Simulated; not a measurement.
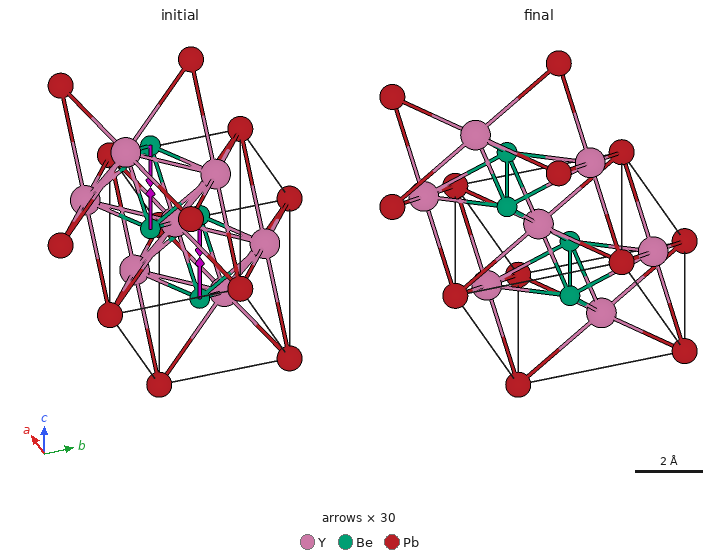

The structure of solid Y₂Be₂Pb (a generated structure, set up in P4/mmm) (coarse preliminary run) before (left) and after (right) a relaxation, at one scale. The purple arrows give the displacements (the part carried along by the change of the cell is left out), magnified 30 times.

Style: ball-and-stick. Shown: the cell of the calculation, repeated 2 × 1 × 1 with one cell outlined, from a free direction.

Theory: DFT PBE, scalar-relativistic, plane waves, PAW. (plane-wave cutoff 420 eV; k-point mesh 4 × 4 × 4; occupations gaussian; smearing width 0.1 eV; no spin polarisation; cell and atoms relaxed; force threshold 0.04 eV/Å; at most 70 steps)

**Summarise the run.**

After 14 accepted moves (16 points after the start) the energy has fallen by 627 meV per atom. Largest force component: 2.6 eV/Å at the start, 0.0042 eV/Å at the end. The pressure goes from 9.55 to 0.00 GPa. At 2 points the geometry stayed and the basis and grid were re-selected for the new cell (energy shift of 20.5 meV per atom at most each time). The largest moves relative to the cell, 0.050 Å, are those of Be atoms. Y and Pb stay in place. The drawn cell changes as follows: a = b 4.219 → 5.387 Å (+27.7 %), c 5.723 → 3.940 Å (−31.2 %); the volume changes by +12.2 %. Some distances before and after: Be–Be 2.976 → 1.949 Å, Y–Y 2.984 → 3.809 Å, Be–Be 2.747 → 1.991 Å, Be–Y 2.582 → 2.864 Å. New near contacts form: Be–Be (2.98 → 1.95 Å). Bond angles that change, for instance: Y–Be–Y 109.6° → 140.2°, Y–Be–Y 70.6° → 83.4°. The space group stays P4/mmm (No. 123). Cost: 29 s on 1 thread of Intel(R) Xeon(R) 6975P-C (Granite Rapids), with other jobs on the host, peak memory 0.49 GiB.

Limits of the set-up: the k-point mesh may be coarse for a cell with partly filled bands.
